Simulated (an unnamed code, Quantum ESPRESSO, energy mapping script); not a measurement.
## CrCuO2 in the delafossite structure: energy mapping under PBE+U (3.15 eV), QE, GBRV

How strongly do the moments of CrCuO2 in the delafossite structure couple under PBE+U (3.15 eV), QE, GBRV? The plan is to run several orders and fit a Heisenberg model.

Method: PBE with U = 3.15 eV on Cr d, ortho-atomic projectors; plane waves, U on orthogonalised atomic orbitals unless named otherwise, collinear spin, no spin–orbit coupling, in Quantum ESPRESSO 7.5.

### 1. Set-up

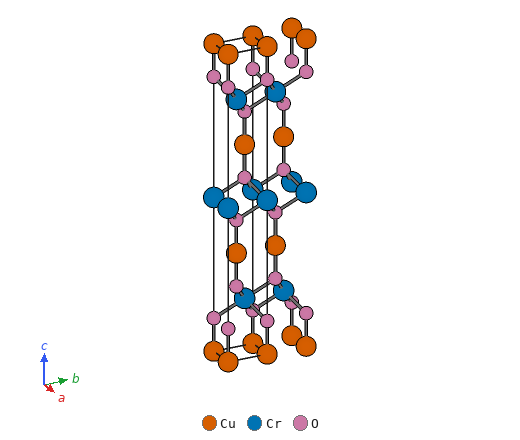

The starting structure, seen slightly off an axis (copper orange, chromium blue, oxygen pink). 1×2×1 cells are drawn. This picture shows the conventional cell, with its axes. Some periodic images of atoms are drawn too.

Structure file:

```cif
data_structure
_symmetry_space_group_name_H-M 'P 1'
_symmetry_Int_Tables_number 1
_cell_length_a 5.8807
_cell_length_b 5.8807
_cell_length_c 5.8807
_cell_angle_alpha 29.234
_cell_angle_beta 29.234
_cell_angle_gamma 29.234
_cell_volume 42.92
loop_
_atom_site_label
_atom_site_type_symbol
_atom_site_fract_x
_atom_site_fract_y
_atom_site_fract_z
_atom_site_occupancy
Cu1 Cu 0.00000 0.00000 0.00000 1
Cr2 Cr 0.50000 0.50000 0.50000 1
O3 O 0.10768 0.10768 0.10768 1
O4 O 0.89232 0.89232 0.89232 1
```

This cell was built for the study (delafossite prototype, lattice guessed from radii), not taken from an experiment; the compound need not form in this structure.

The cell was relaxed beforehand in the unnamed code under PBEsol with U = 3.68 eV on Cr d, ortho-atomic projectors, D3(BJ) dispersion, from parallel moments.

A Hubbard U penalises fractional filling of the shell. It raises the cost of virtual hops to the neighbours, so couplings that rest on such hops usually weaken. These runs use Quantum ESPRESSO.

### 2. Which atoms carry moments

One run in the crystal's own cell, under PBE with U = 2.8 eV on Cr d, ortho-atomic projectors, Quantum ESPRESSO with GBRV potentials, shows which elements keep a moment. Transition or f elements with 0.3 μB or more enter the spin model; moments induced on other atoms do not.

pw.in reads:

```
&control
  calculation = 'scf'
  prefix = 'pw'
  outdir = './tmp/'
  pseudo_dir = './pseudo/'
  verbosity = 'low'
/
&system
  ibrav = 0
  nat = 4
  ntyp = 3
  ecutwfc = 45
  ecutrho = 360
  nbnd = 36
  occupations = 'smearing'
  smearing = 'fd'
  degauss = 0.00367493
  nspin = 2
  starting_magnetization(1) = 0.2143
/
&electrons
  conv_thr = 1.0e-08
  electron_maxstep = 120
  mixing_beta = 0.3
  mixing_mode = 'plain'
/
ATOMIC_SPECIES
  Cr 51.9961 Cr.upf
  Cu 63.5460 Cu.upf
  O 15.9990 O.upf
CELL_PARAMETERS angstrom
  1.48403568 0.85680840 5.62551626
  -1.48403568 0.85680840 5.62551626
  0.00000000 -1.71361680 5.62551626
ATOMIC_POSITIONS crystal
  Cr 0.50000000 0.50000000 0.50000000
  Cu 0.00000000 0.00000000 0.00000000
  O 0.10767756 0.10767756 0.10767756
  O 0.89232244 0.89232244 0.89232244
K_POINTS automatic
  8 8 8 0 0 0
HUBBARD {ortho-atomic}
U Cr-3d 2.8
```

Started as:

```sh
OMP_NUM_THREADS=1 mpirun -n 8 pw.x -nk 8 -in pw.in > pw.out
```

The log of the run:

```text
Program PWSCF v.7.5 starts
[...]
unit-cell volume          =     289.6265 (a.u.)^3
     number of atoms/cell      =            4
[...]
number of electrons       =        45.00
     number of Kohn-Sham states=           36
     kinetic-energy cutoff     =      45.0000  Ry
     charge density cutoff     =     360.0000  Ry
     scf convergence threshold =      1.0E-08
[...]
Exchange-correlation= SLA  PW   PBE  PBE
[...]
Hubbard projectors: ortho-atomic
     Hubbard parameters of DFT+U (Dudarev formulation) in eV:
[...]
atomic species   magnetization
[...]
12 Sym. Ops., with inversion, found
[...]
number of k points=    65  Fermi-Dirac smearing, width (Ry)=  0.0037
[...]
Number of occupied Hubbard levels =    3.4000
     Atomic wfc used for Hubbard projectors are orthogonalized
[...]
iteration #  1     ecut=    45.00 Ry     beta= 0.30
[...]
Number of occupied Hubbard levels =    3.8935
[...]
total energy              =    -641.71676713 Ry
     estimated scf accuracy    <       6.38714142 Ry
     total magnetization       =     2.99 Bohr mag/cell
     absolute magnetization    =     3.34 Bohr mag/cell
     iteration #  2     ecut=    45.00 Ry     beta= 0.30
[...]
total energy              =    -643.63092839 Ry
     estimated scf accuracy    <       3.30599321 Ry
     total magnetization       =     2.79 Bohr mag/cell
     absolute magnetization    =     2.98 Bohr mag/cell
     iteration #  3     ecut=    45.00 Ry     beta= 0.30
[...]
total energy              =    -643.85409935 Ry
     estimated scf accuracy    <       0.35675145 Ry
     total magnetization       =     3.00 Bohr mag/cell
     absolute magnetization    =     3.20 Bohr mag/cell
[...]
total energy              =    -643.89533823 Ry
[...]
iteration # 14     ecut=    45.00 Ry     beta= 0.30
[...]
total energy              =    -643.89533854 Ry
     estimated scf accuracy    <       0.00000002 Ry
     total magnetization       =     3.00 Bohr mag/cell
     absolute magnetization    =     3.16 Bohr mag/cell
     iteration # 15     ecut=    45.00 Ry     beta= 0.30
[...]
Magnetic moment per site  (integrated on atomic sphere of radius R)
     atom   1 (R=0.139)  charge= 10.9151  magn=  2.4819
     atom   2 (R=0.127)  charge= 16.1240  magn= -0.0057
     atom   3 (R=0.127)  charge=  5.1041  magn= -0.0223
     atom   4 (R=0.127)  charge=  5.1041  magn= -0.0223
     End of self-consistent calculation
     =================== HUBBARD OCCUPATIONS ===================
     ------------------------ ATOM    1 ------------------------
     Tr[ns(  1)] (up, down, total) =   3.59391  0.57702  4.17092
     Atomic magnetic moment for atom   1 =   3.01689
     SPIN  1
     eigenvalues:
       0.313  0.313  0.988  0.990  0.990
     eigenvectors (columns):
       0.000 -0.000 -1.000 -0.000 -0.000
      -0.455 -0.643  0.000 -0.585 -0.191
[...]
occupation matrix ns (before diag.):
[...]
SPIN  2
     eigenvalues:
[...]
eigenvectors (columns):
[...]
occupation matrix ns (before diag.):
[...]
-0.000  0.000  0.070  0.120  0.000
      -0.000  0.070 -0.000  0.000  0.120
     Number of occupied Hubbard levels =    4.1709
     Number of k-points >= 100: set verbosity='high' to print the bands.
     the Fermi energy is    12.5555 ev
!    total energy              =    -643.89533857 Ry
     estimated scf accuracy    <          7.3E-09 Ry
     smearing contrib. (-TS)   =      -0.00000000 Ry
     internal energy E=F+TS    =    -643.89533857 Ry
     The total energy is F=E-TS. E is the sum of the following terms:
     one-electron contribution =    -413.51883655 Ry
     hartree contribution      =     230.10539249 Ry
     xc contribution           =     -76.10905877 Ry
     ewald contribution        =    -384.47022797 Ry
     Hubbard energy            =       0.09739222 Ry
     total magnetization       =     3.00 Bohr mag/cell
     absolute magnetization    =     3.16 Bohr mag/cell
     convergence has been achieved in  15 iterations
=------------------------------------------------------------------------------=
   JOB DONE.
=------------------------------------------------------------------------------=
```

Elapsed: 59 s, on 8 MPI ranks of Arm Neoverse V2, shared host; peak memory 1.4 GiB.

Spin moment in the sphere by atom:

```csv
atom,spin moment in the sphere (μB)
Cu1,-0.01
Cr2,2.48
O3,-0.02
O4,-0.02
```

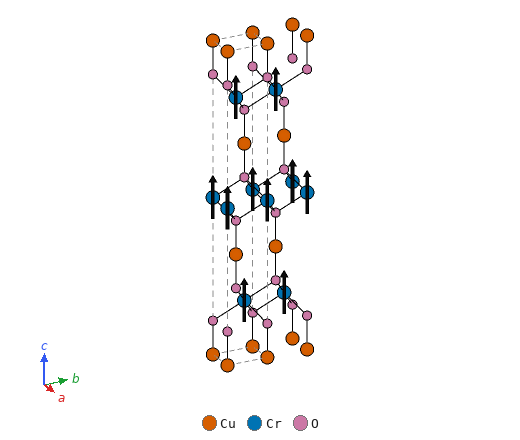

Spin moment in the sphere as arrows, the longest 2.48 μB. Up and down stand for the sign. Arrows give size and sign along the axis of quantisation, drawn up and down the page. 1×2×1 conventional cells are drawn. Some periodic images of atoms are drawn too.

The run ends ferromagnetic; Cr carries the moments.

### 3. Parallel start in cell A (8 atoms)

The parallel order is the zero of energy for this cell and mesh.

The potential files are GBRV's for PBE; pw.x takes the functional from them. The tables below number the atoms in the order of the source structure, while pw.in lists the atoms with a U first.

pw.in reads:

```
&control
  calculation = 'scf'
  prefix = 'pw'
  outdir = './tmp/'
  pseudo_dir = './pseudo/'
  verbosity = 'low'
/
&system
  ibrav = 0
  nat = 8
  ntyp = 3
  ecutwfc = 45
  ecutrho = 360
  nbnd = 67
  occupations = 'smearing'
  smearing = 'fd'
  degauss = 0.00367493
  nspin = 2
  starting_magnetization(1) = 0.2143
/
&electrons
  conv_thr = 2.0e-08
  electron_maxstep = 120
  mixing_beta = 0.3
  mixing_mode = 'plain'
/
ATOMIC_SPECIES
  Cr 51.9961 Cr.upf
  Cu 63.5460 Cu.upf
  O 15.9990 O.upf
CELL_PARAMETERS angstrom
  -1.48403568 2.57042520 0.00000000
  -4.45210704 -2.57042520 0.00000000
  1.48403568 0.85680840 5.62551626
ATOMIC_POSITIONS crystal
  Cr 0.50000000 0.00000000 0.50000000
  Cr 0.00000000 0.50000000 0.50000000
  Cu 0.50000000 0.50000000 0.00000000
  Cu 0.00000000 0.00000000 0.00000000
  O 0.50000000 0.60767756 0.32303268
  O 0.00000000 0.10767756 0.32303268
  O 0.50000000 0.39232244 0.67696732
  O 0.00000000 0.89232244 0.67696732
K_POINTS automatic
  7 4 4 0 0 0
HUBBARD {ortho-atomic}
U Cr-3d 3.15
```

The log of the run:

```text
[banner, memory and clock lines left out]
Program PWSCF v.7.5 starts
[...]
unit-cell volume          =     579.2530 (a.u.)^3
     number of atoms/cell      =            8
[...]
number of electrons       =        90.00
     number of Kohn-Sham states=           67
     kinetic-energy cutoff     =      45.0000  Ry
     charge density cutoff     =     360.0000  Ry
     scf convergence threshold =      2.0E-08
[...]
Exchange-correlation= SLA  PW   PBE  PBE
[...]
Hubbard projectors: ortho-atomic
     Hubbard parameters of DFT+U (Dudarev formulation) in eV:
[...]
atomic species   magnetization
[...]
4 Sym. Ops., with inversion, found
[...]
number of k points=    40  Fermi-Dirac smearing, width (Ry)=  0.0037
[...]
Number of occupied Hubbard levels =    6.8000
     Atomic wfc used for Hubbard projectors are orthogonalized
[...]
iteration #  1     ecut=    45.00 Ry     beta= 0.30
[...]
Number of occupied Hubbard levels =    7.9030
[...]
total energy              =   -1283.25042440 Ry
     estimated scf accuracy    <      13.05303337 Ry
     total magnetization       =     6.10 Bohr mag/cell
     absolute magnetization    =     6.89 Bohr mag/cell
     iteration #  2     ecut=    45.00 Ry     beta= 0.30
[...]
total energy              =   -1287.07195391 Ry
     estimated scf accuracy    <       7.78490691 Ry
     total magnetization       =     5.05 Bohr mag/cell
     absolute magnetization    =     5.64 Bohr mag/cell
     iteration #  3     ecut=    45.00 Ry     beta= 0.30
[...]
total energy              =   -1287.67579314 Ry
     estimated scf accuracy    <       0.82575066 Ry
     total magnetization       =     6.00 Bohr mag/cell
     absolute magnetization    =     6.48 Bohr mag/cell
     iteration #  4     ecut=    45.00 Ry     beta= 0.30
[...]
total energy              =   -1287.71589494 Ry
     estimated scf accuracy    <       0.15398344 Ry
     total magnetization       =     6.00 Bohr mag/cell
     absolute magnetization    =     6.40 Bohr mag/cell
     iteration #  5     ecut=    45.00 Ry     beta= 0.30
[...]
total energy              =   -1287.75791457 Ry
     estimated scf accuracy    <       0.20331139 Ry
     total magnetization       =     6.00 Bohr mag/cell
     absolute magnetization    =     6.47 Bohr mag/cell
     iteration #  6     ecut=    45.00 Ry     beta= 0.30
[...]
total energy              =   -1287.75728764 Ry
     estimated scf accuracy    <       0.03274455 Ry
     total magnetization       =     6.00 Bohr mag/cell
     absolute magnetization    =     6.44 Bohr mag/cell
     iteration #  7     ecut=    45.00 Ry     beta= 0.30
[...]
total energy              =   -1287.76590444 Ry
     estimated scf accuracy    <       0.00879368 Ry
     total magnetization       =     6.00 Bohr mag/cell
     absolute magnetization    =     6.40 Bohr mag/cell
     iteration #  8     ecut=    45.00 Ry     beta= 0.30
[...]
total energy              =   -1287.76633305 Ry
     estimated scf accuracy    <       0.00117630 Ry
     total magnetization       =     6.00 Bohr mag/cell
     absolute magnetization    =     6.37 Bohr mag/cell
     iteration #  9     ecut=    45.00 Ry     beta= 0.30
[...]
total energy              =   -1287.76641300 Ry
     estimated scf accuracy    <       0.00013936 Ry
     total magnetization       =     6.00 Bohr mag/cell
     absolute magnetization    =     6.37 Bohr mag/cell
     iteration # 10     ecut=    45.00 Ry     beta= 0.30
[...]
total energy              =   -1287.76638046 Ry
     estimated scf accuracy    <       0.00032068 Ry
     total magnetization       =     6.00 Bohr mag/cell
     absolute magnetization    =     6.37 Bohr mag/cell
     iteration # 11     ecut=    45.00 Ry     beta= 0.30
[...]
total energy              =   -1287.76644898 Ry
     estimated scf accuracy    <       0.00006908 Ry
     total magnetization       =     6.00 Bohr mag/cell
     absolute magnetization    =     6.35 Bohr mag/cell
     iteration # 12     ecut=    45.00 Ry     beta= 0.30
[...]
total energy              =   -1287.76646318 Ry
     estimated scf accuracy    <       0.00000526 Ry
     total magnetization       =     6.00 Bohr mag/cell
     absolute magnetization    =     6.35 Bohr mag/cell
     iteration # 13     ecut=    45.00 Ry     beta= 0.30
[...]
total energy              =   -1287.76646417 Ry
     estimated scf accuracy    <       0.00000091 Ry
     total magnetization       =     6.00 Bohr mag/cell
     absolute magnetization    =     6.35 Bohr mag/cell
     iteration # 14     ecut=    45.00 Ry     beta= 0.30
[...]
total energy              =   -1287.76646447 Ry
[...]
------------------------ ATOM    1 ------------------------
     Tr[ns(  1)] (up, down, total) =   3.59345  0.56765  4.16110
     Atomic magnetic moment for atom   1 =   3.02581
     SPIN  1
     eigenvalues:
       0.312  0.312  0.988  0.991  0.991
     eigenvectors (columns):
       0.000 -0.000  1.000  0.001  0.000
      -0.394 -0.682  0.001 -0.534  0.308
       0.682 -0.394  0.000 -0.308 -0.534
       0.534 -0.308 -0.001  0.394  0.682
      -0.308 -0.534 -0.001  0.682 -0.394
     occupation matrix ns (before diag.):
       0.988 -0.000 -0.000 -0.000 -0.000
      -0.000  0.570  0.000  0.000 -0.329
      -0.000  0.000  0.570 -0.329  0.000
      -0.000  0.000 -0.329  0.733 -0.000
[...]
SPIN  2
     eigenvalues:
[...]
eigenvectors (columns):
[...]
occupation matrix ns (before diag.):
[...]
------------------------ ATOM    2 ------------------------
     Tr[ns(  2)] (up, down, total) =   3.59344  0.56764  4.16107
     Atomic magnetic moment for atom   2 =   3.02580
     SPIN  1
     eigenvalues:
[...]
eigenvectors (columns):
[...]
occupation matrix ns (before diag.):
[...]
SPIN  2
     eigenvalues:
[...]
eigenvectors (columns):
[...]
occupation matrix ns (before diag.):
       0.046  0.000  0.000  0.000  0.000
       0.000  0.143 -0.000 -0.000  0.070
       0.000 -0.000  0.143  0.070 -0.000
       0.000 -0.000  0.070  0.118  0.000
       0.000  0.070 -0.000  0.000  0.118
     Number of occupied Hubbard levels =    8.3222
 ------ SPIN UP ------------
          k = 0.0000 0.0000 0.0000 (  2935 PWs)   bands (ev):
   -99.9273 -99.9264 -61.4852 -61.4642 -57.5058 -57.5045 -57.2577 -57.2485
   -57.2452 -57.2451 -32.9407 -32.8024 -32.7942 -32.7679 -32.7525 -32.7525
    -8.3719  -7.2033  -6.8637  -6.7745   3.2826   3.8141   5.6565   5.8423
     5.9380   5.9380   6.5237   7.6391   7.9477   7.9656   8.0337   8.4883
     8.9925   8.9925   9.1534   9.1534   9.3524   9.6174   9.7014   9.7839
     9.9513   9.9513  10.3119  10.3310  10.3310  10.5750  10.5800  11.6541
    14.3373  14.3759  14.8232  15.0032  15.0508  15.0508  18.6141  18.8702
    20.6948  21.2031  24.2834  24.4941  24.6402  24.7725  26.1234  26.6835
    29.0090  29.0090  30.0298
          k = 0.0000 0.0000 0.1319 (  2937 PWs)   bands (ev):
   -99.9273 -99.9264 -61.4852 -61.4642 -57.5058 -57.5045 -57.2576 -57.2485
   -57.2452 -57.2452 -32.9407 -32.8025 -32.7942 -32.7679 -32.7525 -32.7525
[...]
28.8020  28.8020  29.9042
          k =-0.0000 0.0000-0.2638 (  2906 PWs)   bands (ev):
[...]
28.6562  28.6562  29.7887
          k =-0.1250-0.0722 0.0440 (  2929 PWs)   bands (ev):
[...]
27.3306  27.6587  28.1927
          k =-0.1250-0.0722 0.1759 (  2919 PWs)   bands (ev):
[...]
27.8443  28.0182  28.0356
          k =-0.1250-0.0722-0.2198 (  2935 PWs)   bands (ev):
[...]
27.0468  27.8904  28.4189
          k =-0.1250-0.0722-0.0879 (  2930 PWs)   bands (ev):
[... cut ...]
[...]
26.6473  26.8655  27.7003
          k =-0.1429 0.2474 0.1319 (  2966 PWs)   bands (ev):
[...]
26.7742  27.0266  27.8837
          k =-0.1429 0.2474-0.2638 (  2960 PWs)   bands (ev):
[...]
26.2431  27.3794  27.9509
          k =-0.2679 0.1753 0.0440 (  2960 PWs)   bands (ev):
[...]
26.5799  27.1148  28.1644
          k =-0.2679 0.1753 0.1759 (  2951 PWs)   bands (ev):
[...]
k =-0.2679 0.1753-0.2198 (  2959 PWs)   bands (ev):
[...]
k =-0.2679 0.1753-0.0879 (  2958 PWs)   bands (ev):
[...]
k = 0.1071 0.3918-0.0879 (  2956 PWs)   bands (ev):
[...]
k = 0.1071 0.3918 0.0440 (  2956 PWs)   bands (ev):
[...]
k = 0.1071 0.3918-0.3517 (  2954 PWs)   bands (ev):
[...]
k =-0.2143 0.3712 0.0000 (  2946 PWs)   bands (ev):
[...]
k =-0.2143 0.3712 0.1319 (  2968 PWs)   bands (ev):
[...]
k =-0.2143 0.3712-0.2638 (  2980 PWs)   bands (ev):
[...]
k =-0.3393 0.2990 0.0440 (  2964 PWs)   bands (ev):
[...]
k =-0.3393 0.2990 0.1759 (  2969 PWs)   bands (ev):
[...]
k =-0.3393 0.2990-0.2198 (  2967 PWs)   bands (ev):
[...]
26.8773  26.9797  27.3480
          k =-0.3393 0.2990-0.0879 (  2962 PWs)   bands (ev):
[...]
27.1796  27.4444  27.7608
          k = 0.0357 0.5155-0.0879 (  2946 PWs)   bands (ev):
[...]
26.8743  26.8743  28.0645
          k = 0.0357 0.5155 0.0440 (  2958 PWs)   bands (ev):
[...]
26.7821  27.0447  27.6760
          k = 0.0357 0.5155-0.3517 (  2944 PWs)   bands (ev):
[...]
6.1328   6.1328   7.0430   7.0430   7.6857   7.6857   7.9686   7.9686
     9.2499   9.2499  10.1462  10.1463  10.4412  10.4412  10.5448  10.5448
    11.3349  11.3349  14.4788  14.4788  14.9259  14.9259  15.8573  15.8574
    15.9421  15.9421  16.5281  16.5281  16.8588  16.8589  19.1758  19.1759
    21.6528  21.6528  24.3892  24.3892  24.6385  24.6385  25.7039  25.7039
    26.9280  26.9280  27.6991
     the Fermi energy is    12.5639 ev
!    total energy              =   -1287.76646456 Ry
     estimated scf accuracy    <       0.00000002 Ry
     smearing contrib. (-TS)   =      -0.00000000 Ry
     internal energy E=F+TS    =   -1287.76646456 Ry
     The total energy is F=E-TS. E is the sum of the following terms:
     one-electron contribution =    -827.01823615 Ry
     hartree contribution      =     460.19798381 Ry
     xc contribution           =    -152.22259041 Ry
     ewald contribution        =    -768.94045594 Ry
     Hubbard energy            =       0.21683413 Ry
     total magnetization       =     6.00 Bohr mag/cell
     absolute magnetization    =     6.34 Bohr mag/cell
     convergence has been achieved in  15 iterations
```

It took 53 s on 8 MPI ranks; peak memory 1.3 GiB; 7.1 min of CPU time.

Spin moment in the sphere by atom:

```csv
atom,spin moment in the sphere (μB)
Cu1,-0.01
Cu2,-0.01
Cr3,2.49
Cr4,2.49
O5,-0.03
O6,-0.03
O7,-0.03
O8,-0.03
```

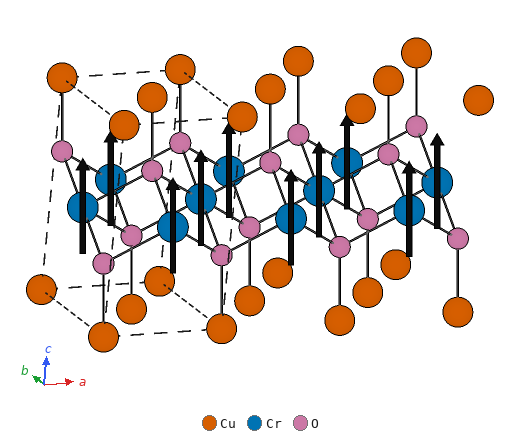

Spin moment in the sphere as arrows, the longest 2.49 μB. Up and down stand for the sign. Arrows give size and sign along the axis of quantisation, drawn up and down the page. Bonds to atoms that aren't drawn are left out. 3×1×1 cells are drawn. Some periodic images of atoms are drawn too.

The run ends ferromagnetic.

(Part 1 of 3 ends here.)

[Logs and program files are shortened in this print: banners, set-up blocks, solver, clock and traceback lines can be left out without a mark of their own.]

[Logs are printed without paths, hosts, clocks, repeated set-up lines and the standing remarks that a program may print on its own settings, such as how far it seeks lower states.]

[Hosts, paths, dates, database ids (printed as entryN), source tags and the programs' standing remarks are cut or masked in the printed files.]

[Where a cell is said to come from a database of computed structures, the database is the Materials Project.]
